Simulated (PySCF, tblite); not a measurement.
# C₅H₁₀GeN₂: geometry, infrared bands and NMR shifts

What infrared bands and NMR shifts should C₅H₁₀GeN₂ (`C[N]([GeH3])C/C=C\C#N`) show?

Computed with tblite 0.8.0 and PySCF 2.14.0, with density-fitted response routines of our own, on a single molecule in the gas phase. Atoms are numbered from 0 throughout.

## Step 1: Starting geometry

18 atoms, charge 0, multiplicity 1; geometry from: force field or distance geometry start.

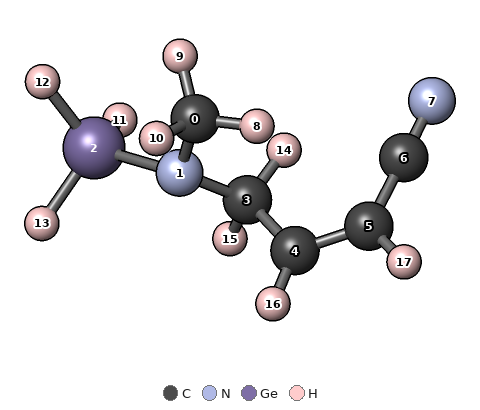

The starting geometry (carbon dark grey, nitrogen light blue, germanium purple, hydrogen pink), atoms numbered.

## Step 2: Optimising the geometry with GFN2-xTB

What the job is given:

```
{"job": {"kind": "relax", "xc": "GFN2-xTB", "basis": "xTB"}, "charge": 0, "multiplicity": 1}
C     -0.768400     0.576000    -1.632000
N     -0.882400     0.228500    -0.264700
Ge    -2.410700    -0.698600     0.195200
C      0.303100    -0.288700     0.351300
C      1.282200     0.817400     0.433700
C      2.430800     0.626300    -0.213600
C      2.764700    -0.547000    -0.928900
N      3.031000    -1.507900    -1.524500
H      0.287700     0.792100    -1.870400
H     -1.228400    -0.157200    -2.326300
H     -1.314000     1.551000    -1.740400
H     -2.121300    -2.194900     0.542200
H     -3.456600    -0.654300    -0.948900
H     -3.027200     0.073900     1.386300
H      0.732200    -1.162200    -0.196000
H      0.113100    -0.613700     1.409000
H      1.106800     1.749000     0.956000
H      3.148800     1.416700    -0.169200
```

Command:

```console
> OMP_NUM_THREADS=1 python probes_run.py task.json out
```

The driver reads the jobs from task.json and runs them one after another.

The program printed:

```text
step      E/eV     max force
  0    -638.88870    1.910
  1    -638.97793    4.601
  2    -639.06475    1.810
  3    -639.14364    0.707
  4    -639.18718    0.511
  5    -639.20445    0.439
  6    -639.21420    0.261
  7    -639.22568    0.260
  8    -639.23401    0.275
  9    -639.23916    0.163
 10    -639.24247    0.131
 11    -639.24530    0.194
 12    -639.24798    0.192
 13    -639.25040    0.125
 14    -639.25269    0.115
 15    -639.25503    0.144
 16    -639.25727    0.143
 17    -639.25923    0.124
 18    -639.26094    0.125
 19    -639.26251    0.090
 20    -639.26419    0.111
 21    -639.26623    0.133
 22    -639.26870    0.152
 23    -639.27152    0.163
 24    -639.27466    0.194
 25    -639.27808    0.203
 26    -639.28159    0.162
 27    -639.28494    0.126
 28    -639.28775    0.110
 29    -639.29005    0.113
 30    -639.29262    0.145
 31    -639.29617    0.147
 32    -639.30112    0.202
 33    -639.30699    0.298
 34    -639.31274    0.568
 35    -639.32262    0.267
 36    -639.34000    0.689
 37    -639.35191    0.571
 38    -639.35780    0.451
 39    -639.36703    0.254
 40    -639.37608    0.232
 41    -639.38424    0.200
 42    -639.39488    0.264
 43    -639.40421    0.325
 44    -639.41202    0.427
 45    -639.41790    0.291
 46    -639.42238    0.149
 47    -639.42538    0.228
 48    -639.42769    0.216
 49    -639.43155    0.121
 50    -639.43345    0.117
 51    -639.43652    0.081
 52    -639.43820    0.085
 53    -639.43982    0.092
 54    -639.44128    0.091
 55    -639.44264    0.081
 56    -639.44378    0.082
 57    -639.44486    0.072
 58    -639.44599    0.062
 59    -639.44686    0.055
 60    -639.44760    0.059
 61    -639.44817    0.061
 62    -639.44864    0.063
 63    -639.44910    0.049
 64    -639.44956    0.054
 65    -639.44995    0.047
 66    -639.45021    0.032
 67    -639.45040    0.030
 68    -639.45059    0.032
 69    -639.45080    0.031
 70    -639.45098    0.026
 71    -639.45113    0.029
 72    -639.45129    0.028
 73    -639.45151    0.041
 74    -639.45181    0.038
 75    -639.45211    0.042
 76    -639.45239    0.051
 77    -639.45271    0.052
 78    -639.45315    0.071
 79    -639.45374    0.070
 80    -639.45436    0.051
 81    -639.45491    0.054
 82    -639.45544    0.054
 83    -639.45607    0.058
 84    -639.45674    0.059
 85    -639.45728    0.054
 86    -639.45766    0.042
 87    -639.45798    0.050
 88    -639.45832    0.042
 89    -639.45866    0.049
 90    -639.45893    0.047
 91    -639.45910    0.060
 92    -639.45929    0.038
 93    -639.45946    0.028
 94    -639.45958    0.026
 95    -639.45971    0.024
 96    -639.45983    0.027
 97    -639.45994    0.023
 98    -639.46002    0.021
 99    -639.46008    0.019
100    -639.46017    0.020
101    -639.46027    0.025
102    -639.46037    0.020
103    -639.46045    0.020
104    -639.46052    0.019
105    -639.46059    0.021
106    -639.46066    0.020
107    -639.46072    0.026
108    -639.46075    0.016
109    -639.46077    0.008
```

Relaxation path: (not every step is listed)

| step | energy from step 0 (eV) | largest force (eV/Å) |
| --- | --- | --- |
| 0 | 0.0000 | 1.9097 |
| 1 | -0.0892 | 4.6015 |
| 2 | -0.1761 | 1.8099 |
| 3 | -0.2549 | 0.7069 |
| 4 | -0.2985 | 0.5106 |
| 5 | -0.3157 | 0.4386 |
| 6 | -0.3255 | 0.2610 |
| 7 | -0.3370 | 0.2596 |
| 8 | -0.3453 | 0.2748 |
| 17 | -0.3705 | 0.1244 |
| 26 | -0.3929 | 0.1624 |
| 35 | -0.4339 | 0.2672 |
| 44 | -0.5233 | 0.4271 |
| 53 | -0.5511 | 0.0918 |
| 62 | -0.5599 | 0.0631 |
| 71 | -0.5624 | 0.0288 |
| 80 | -0.5657 | 0.0514 |
| 89 | -0.5700 | 0.0486 |
| 98 | -0.5713 | 0.0214 |
| 104 | -0.5718 | 0.0194 |
| 105 | -0.5719 | 0.0210 |
| 106 | -0.5720 | 0.0205 |
| 107 | -0.5720 | 0.0260 |
| 108 | -0.5720 | 0.0155 |
| 109 | -0.5721 | 0.0082 |

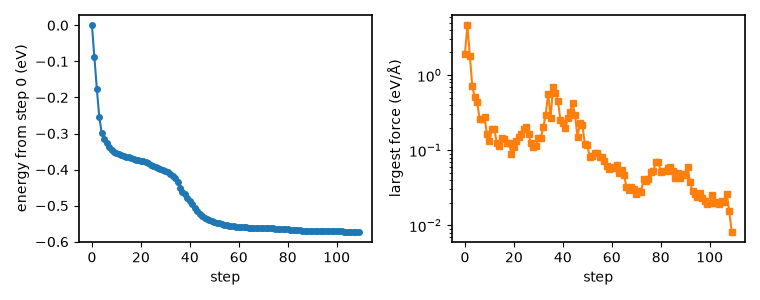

Energy and force, step by step.

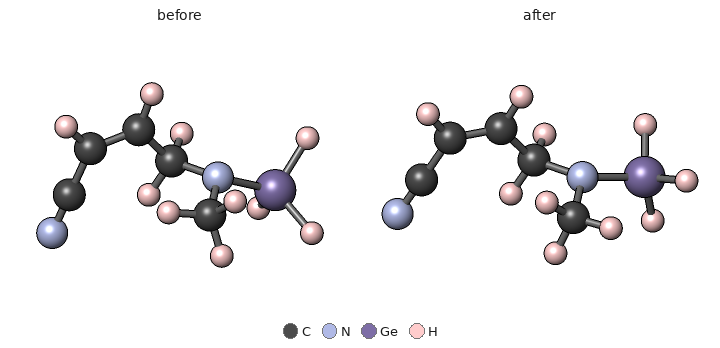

Before and after, at one scale.

Distances of close pairs at the start and the end, largest changes first:

| bond | before (Å) | after (Å) | change (Å) |
| --- | --- | --- | --- |
| Ge2–H12 | 1.551 | 1.494 | -0.056 |
| Ge2–H11 | 1.563 | 1.511 | -0.052 |
| Ge2–H13 | 1.548 | 1.496 | -0.052 |
| C0–N1 | 1.415 | 1.449 | +0.033 |
| C0–H10 | 1.123 | 1.090 | -0.033 |
| C3–H15 | 1.123 | 1.097 | -0.026 |
| N1–Ge2 | 1.846 | 1.821 | -0.024 |
| N1–C3 | 1.433 | 1.450 | +0.017 |

The end geometry stands in the next job.

## Step 3: Infrared spectrum with GFN2-xTB

What the job is given:

```
{"job": {"kind": "ir", "xc": "GFN2-xTB", "basis": "xTB"}, "charge": 0, "multiplicity": 1}
C     -0.824009     0.366760    -1.745562
N     -0.950506     0.086096    -0.329889
Ge    -2.541938    -0.514138     0.321618
C      0.296104    -0.371086     0.251910
C      1.278508     0.754281     0.329275
C      2.523840     0.708757    -0.143702
C      3.061768    -0.423843    -0.785883
N      3.516547    -1.329224    -1.324426
H     -0.072191     1.143161    -1.908350
H     -0.527061    -0.518292    -2.321633
H     -1.781399     0.723463    -2.124123
H     -2.952066    -1.920399    -0.047713
H     -3.558748     0.440769    -0.214509
H     -2.402518    -0.423741     1.807948
H      0.732061    -1.210411    -0.309742
H      0.087641    -0.714139     1.272801
H      0.905490     1.658138     0.791577
H      3.199717     1.550168    -0.060773
```

The program printed:

```text
mode    cm-1     km/mol
  1      25.2      2.51
  2      43.4      2.82
  3     109.1      1.60
  4     126.8      2.11
  5     151.8      5.03
  6     195.6      2.07
  7     228.1      2.85
  8     262.4      3.47
  9     311.3      3.78
 10     340.1      1.93
 11     385.3      5.97
 12     496.0     23.02
 13     514.9    103.69
 14     581.8    109.11
 15     592.7     51.59
 16     669.8     15.89
 17     767.3    300.01
 18     775.8     19.96
 19     810.9    235.60
 20     848.9    124.44
 21     914.5      0.69
 22     937.8     24.44
 23     962.4      2.18
 24    1002.8     30.37
 25    1054.6      0.16
 26    1107.9      3.36
 27    1130.5      6.21
 28    1179.4     38.07
 29    1201.3     12.45
 30    1261.5     12.79
 31    1298.6     10.85
 32    1342.9      4.14
 33    1420.3      0.84
 34    1445.9      1.60
 35    1476.5      3.61
 36    1505.9      5.07
 37    1663.5     35.04
 38    1899.2    306.49
 39    2013.2    341.13
 40    2075.6    444.06
 41    2368.8    169.77
 42    2864.6     52.33
 43    2891.5     56.70
 44    2905.3     27.94
 45    2959.1     55.43
 46    2998.6     31.47
 47    3051.3      7.91
 48    3072.2     25.88
```

The strongest bands and the atoms that carry them (share of the mass-weighted mode):

| cm⁻¹ | km/mol | atoms |
| --- | --- | --- |
| 582 | 109.1 | H12 35 %, H13 34 %, H11 14 % |
| 767 | 300.0 | H13 45 %, H12 43 % |
| 811 | 235.6 | H13 43 %, H12 33 %, H11 22 % |
| 849 | 124.4 | H11 48 %, H12 29 %, H13 21 % |
| 1899 | 306.5 | H11 91 % |
| 2013 | 341.1 | H13 51 %, H12 40 % |
| 2076 | 444.1 | H12 55 %, H13 43 % |
| 2369 | 169.8 | C6 60 %, N7 39 % |

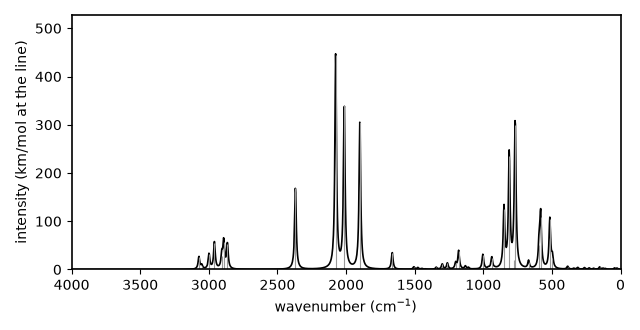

The infrared spectrum from these modes, unscaled. Lines are broadened to a width of 14 cm⁻¹ (Lorentzian).

## Step 4: NMR shieldings: PBE0/pcSseg-1

The job, as its differences from that of step 3:

```diff
@@ -1,2 +1,2 @@
-{"job": {"kind": "ir", "xc": "GFN2-xTB", "basis": "xTB"}, "charge": 0, "multiplicity": 1}
+{"job": {"kind": "nmr", "xc": "PBE0", "basis": "pcSseg-1"}, "charge": 0, "multiplicity": 1}
 C     -0.824009     0.366760    -1.745562
```

With the program's defaults for keys left out, this is: GIAO PBE0/pcSseg-1 NMR shielding, non-relativistic, gas phase.

The program printed:

```text
coarse grid: 68280 points
cycle   1  E = -2382.0266031075  dE =  3.166e-01  |g| = 9.432e-01  |ddm| = 3.979e+00
cycle   2  E = -2381.8874509936  dE =  1.392e-01  |g| = 1.207e+00  |ddm| = 1.386e+00
cycle   3  E = -2382.0823281781  dE = -1.949e-01  |g| = 3.937e-01  |ddm| = 1.068e+00
cycle   4  E = -2382.1137693360  dE = -3.144e-02  |g| = 9.102e-02  |ddm| = 2.949e-01
cycle   5  E = -2382.1150115130  dE = -1.242e-03  |g| = 3.016e-02  |ddm| = 8.322e-02
cycle   6  E = -2382.1152028851  dE = -1.914e-04  |g| = 6.474e-03  |ddm| = 3.087e-02
cycle   7  E = -2382.1152107667  dE = -7.882e-06  |g| = 1.779e-03  |ddm| = 7.143e-03
final grid: 144784 points
cycle   8  E = -2382.1151861193  dE =  1.244e-06  |g| = 2.855e-03  |ddm| = 4.034e-03
cycle   9  E = -2382.1151815190  dE =  4.600e-06  |g| = 5.060e-03  |ddm| = 6.417e-03
cycle  10  E = -2382.1151882185  dE = -6.700e-06  |g| = 2.819e-04  |ddm| = 4.200e-03
cycle  11  E = -2382.1151882353  dE = -1.679e-08  |g| = 8.876e-05  |ddm| = 2.938e-04
cycle  12  E = -2382.1151882369  dE = -1.609e-09  |g| = 2.127e-05  |ddm| = 7.082e-05
cycle  13  E = -2382.1151882370  dE = -8.276e-11  |g| = 4.984e-06  |ddm| = 1.865e-05
converged SCF energy = -2382.1151882370

GIAO shielding tensors (ppm)
atom      isotropic    diamagn.    paramagn.     s11        s22        s33       span
  0 C      145.827     245.740     -99.914    119.134    133.633    184.714     65.580
  1 N      246.427     329.770     -83.344    211.743    244.350    283.187     71.444
  2 Ge    1436.674    2756.972   -1320.297   1309.548   1333.611   1666.864    357.316
  3 C      127.867     248.342    -120.475    107.684    118.117    157.799     50.115
  4 C       18.526     255.962    -237.436   -108.994     16.755    147.816    256.810
  5 C       79.426     254.285    -174.859    -27.072    106.599    158.751    185.823
  6 C       66.366     260.451    -194.085    -47.871    -46.437    293.408    341.279
  7 N      -60.963     340.462    -401.425   -212.934   -183.944    213.989    426.923
  8 H       28.908      31.205      -2.297     24.074     27.598     35.053     10.979
  9 H       29.229      30.932      -1.703     25.482     26.289     35.915     10.434
 10 H       29.078      30.568      -1.490     23.789     27.658     35.788     12.000
 11 H       26.888      29.252      -2.364     20.132     22.108     38.424     18.292
 12 H       27.373      29.856      -2.483     20.463     23.082     38.575     18.112
 13 H       27.421      30.148      -2.727     20.438     23.549     38.277     17.839
 14 H       27.694      34.615      -6.922     22.498     26.829     33.755     11.257
 15 H       28.072      32.844      -4.772     22.126     29.259     32.831     10.705
 16 H       24.915      32.584      -7.669     20.824     25.118     28.803      7.978
 17 H       26.216      27.174      -0.958     22.850     26.059     29.739      6.889
```

It took 1.9 min on 1 thread of Intel Xeon at 2.50GHz, shared host; peak memory 0.95 GiB.

Shifts follow as δ = σ(reference) − σ, with reference shieldings (ppm) from runs at the same level and on the same kind of geometry: ¹H TMS 31.72, ¹³C TMS 186.9, ¹⁵N NH3 267.7, ⁷³Ge GeMe4 1331. The references are single molecules in the gas phase, so shifts against H2O, NH3, PH3, H3PO4 or CFCl3 are not on the usual liquid scales and can be off by tens of ppm. Atoms listed in one row are averaged.

| atoms | environment | σ (ppm) | δ (ppm) |
| --- | --- | --- | --- |
| C4 | alkene CH | 18.5 | 168.4 |
| C6 | nitrile carbon | 66.4 | 120.6 |
| C5 | alkene CH | 79.4 | 107.5 |
| C3 | allylic sp3 CH2 bonded to N | 127.9 | 59.1 |
| C0 | methyl carbon bonded to N | 145.8 | 41.1 |
| H16 | hydrogen on an alkene CH | 24.91 | 6.80 |
| H17 | hydrogen on an alkene CH | 26.22 | 5.50 |
| H11, H12, H13 | hydrogen on a germanium bonded to N | 27.23 | 4.49 |
| H14, H15 | hydrogen on an allylic sp3 CH2 bonded to N | 27.88 | 3.83 |
| H8, H9, H10 | hydrogen on a methyl carbon bonded to N | 29.07 | 2.65 |
| N7 | nitrile nitrogen | -61.0 | 328.7 |
| N1 | nitrogen bonded to 2 C, Ge | 246.4 | 21.3 |
| Ge2 | germanium bonded to N, 3 H | 1437 | -106 |

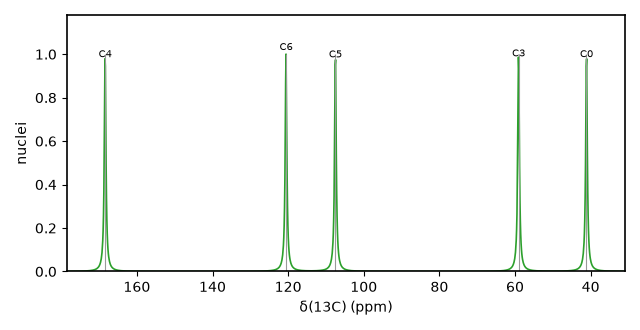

¹³C lines at the computed shifts, without couplings. Lines are broadened to a width of 0.51 ppm (Lorentzian).

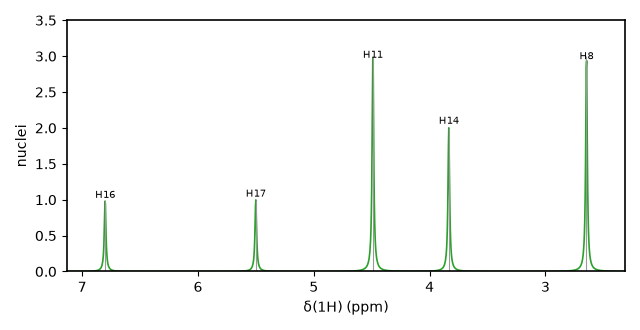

¹H lines at the computed shifts, without couplings. Lines are broadened to a width of 0.02 ppm (Lorentzian).

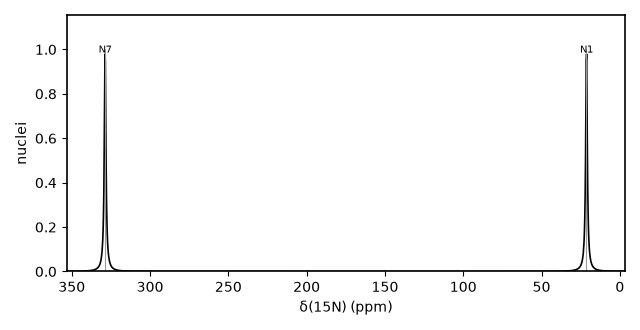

¹⁵N lines at the computed shifts, without couplings. Lines are broadened to a width of 1 ppm (Lorentzian).

Charges from the same density, by scheme (e):

| atoms | Mulliken | IAO | Hirshfeld | ESP fit |
| --- | --- | --- | --- | --- |
| C0 | -0.05 | -0.30 | -0.08 | -0.43 |
| N1 | -0.88 | -0.47 | -0.18 | -0.23 |
| Ge2 | 0.46 | 0.61 | 0.35 | 0.32 |
| C3 | 0.06 | -0.15 | -0.03 | -0.25 |
| C4 | -0.13 | -0.08 | 0.00 | 0.01 |
| C5 | -0.10 | -0.21 | -0.04 | -0.42 |
| C6 | 0.08 | 0.13 | 0.08 | 0.50 |
| N7 | -0.25 | -0.24 | -0.22 | -0.50 |

IAO charges:

C0 -0.30; N1 -0.47; Ge2 0.61; C3 -0.15; C4 -0.08; C5 -0.21; C6 0.13; N7 -0.24; H8 0.14; H9 0.12; H10 0.14; H11 -0.12; H12 -0.10; H13 -0.10; H14 0.13; H15 0.15; H16 0.17; H17 0.18

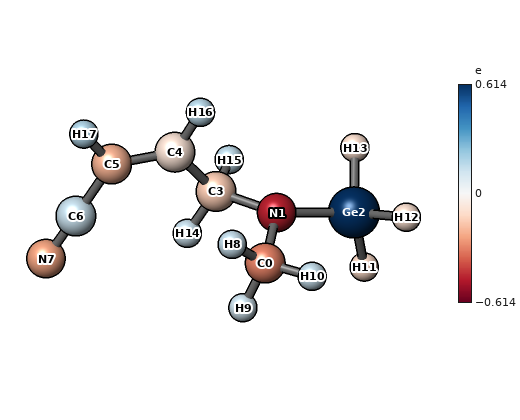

IAO charges, as colours on the atoms.

Mayer bond orders: C0–N1 0.95, N1–Ge2 0.85, N1–C3 0.94, C3–C4 1.04, C4–C5 1.82, C5–C6 1.05, C6–N7 2.99.

## Step 5: What came out

```
                                                              quantity                                value
                             strongest single infrared mode (GFN2-xTB)                2076 cm⁻¹, 444 km/mol
                                          zero-point energy (GFN2-xTB)                        83.3 kcal/mol
                                ¹³C shifts against TMS (PBE0/pcSseg-1)  168.4, 120.6, 107.5, 59.1, 41.1 ppm
¹H shifts against TMS (PBE0/pcSseg-1, means over atoms taken as alike)     6.80, 5.50, 4.49, 3.83, 2.65 ppm
                                ¹⁵N shifts against NH3 (PBE0/pcSseg-1)                      328.7, 21.3 ppm
                             ⁷³Ge shifts against GeMe4 (PBE0/pcSseg-1)                             -106 ppm
```

In words: Relaxing lowered the energy by 0.572 eV in 109 steps; the close pair that moved most is Ge2–H12, from 1.551 to 1.494 Å. All 48 modes are real, so the xTB geometry is a minimum. The strongest single mode, at 2076 cm⁻¹, moves mainly H12 and H13. Unscaled tight-binding wavenumbers are off by several per cent, some by more. Its intensities can rank the bands wrongly. At PBE0/pcSseg-1: Shielding is most anisotropic at N7 (span 427 ppm, paramagnetic term -401 ppm). Spin-orbit coupling is left out, which matters for shieldings and couplings at and beside the heavy atoms.
